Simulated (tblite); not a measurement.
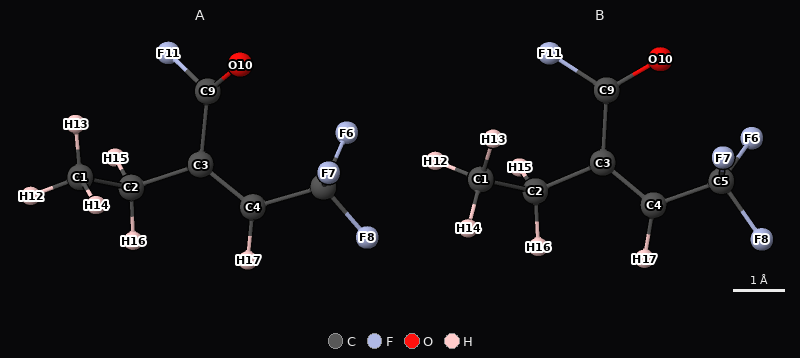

Two geometries of C6H6F4O, drawn at one scale. One is the start of a relaxation, the other its converged end. Style: ball-and-stick. Shown face on.

The calculation used GFN2-xTB geometry optimisation, gas phase (tblite 0.8.0). 

> Which of the two is the end point?

Structure A is the relaxed one. The largest move after the best rigid fit is that of H14, 0.85 Å. Largest moves by element: H 0.85 Å, F 0.75 Å, O 0.68 Å, C 0.14 Å. Among the contacts that change: C9–O10 1.265 → 1.178 Å, C5–F8 1.397 → 1.343 Å, C4–C5 1.463 → 1.502 Å, C5–F7 1.377 → 1.338 Å. Among the angles between lasting bonds that change: C3–C9–F11 117.8° → 110.7°, C5–C4–H17 120.6° → 113.6°, H13–C1–H14 115.0° → 108.6°. Groups turn about C1–C2 by about 50°, C3–C9 by about 35°. After 114 geometry steps the energy has fallen by 0.891 eV.
